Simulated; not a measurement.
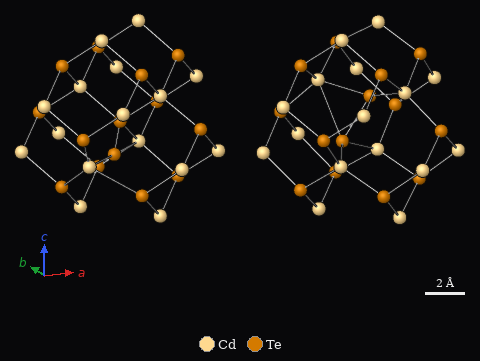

Two geometries of a defect cell of composition Cd₃₂Te₃₃ (cell charge −2), drawn at one scale. One is the start of a relaxation, the other its converged end. A ball-and-stick model of the atoms within 5.8 Å of the atom that moves most (axes of the cell of the calculation (origin shifted)), seen slightly off an axis.

All numbers below come from DFT, PBEsol, PAW, plane waves. Set-up: plane-wave cutoff 420 eV; k-point mesh 1 × 1 × 1; mesh shifted by (0.25, 0.25, 0.25); collinear spin; atoms relaxed in a fixed cell; force threshold 0.03 eV/Å; at most 80 steps.

> Which one is relaxed?

The right one is the relaxed one. The atoms of the start lie slightly off their symmetric places, so part of the fall in energy undoes that. After 14 geometry steps the energy has fallen by 29.249 eV per cell of the calculation. The largest force component goes from 58 to 0.0097 eV/Å. The atom that moves furthest is a Te atom (1.49 Å along [2 1 3]). Largest moves by element: Te 1.49 Å, Cd 1.27 Å. The lattice vectors keep their values. Near-neighbour distances that change, for instance: Te–Te 3.281 → 4.550 Å, Te–Te 4.597 → 3.432 Å, Te–Te 1.769 → 2.771 Å, Cd–Te 1.792 → 2.768 Å. Bond angles that change, for instance: Cd–Te–Cd 178.5° → 126.6°, Te–Cd–Te 61.7° → 110.9°, Cd–Te–Te 121.5° → 75.7°. The program noted that the starting moments weren't kept.

Limits of the set-up: the cell is charged, on a uniform background, and energies carry no finite-size correction.

Run time: the PBEsol relaxation behind this (65 atoms in its input) took 26 s on one NVIDIA GB200 GPU, with 8 threads of Arm Neoverse V2. The command was `dft run in.yaml --threads 8 --pin off --max-ram 118750MiB --runs-dir r --events-out ev --progress --plain --backend cuda --devices 0, --max-vram 170GiB`. The host was shared, so the time is rough. The program was a development build.
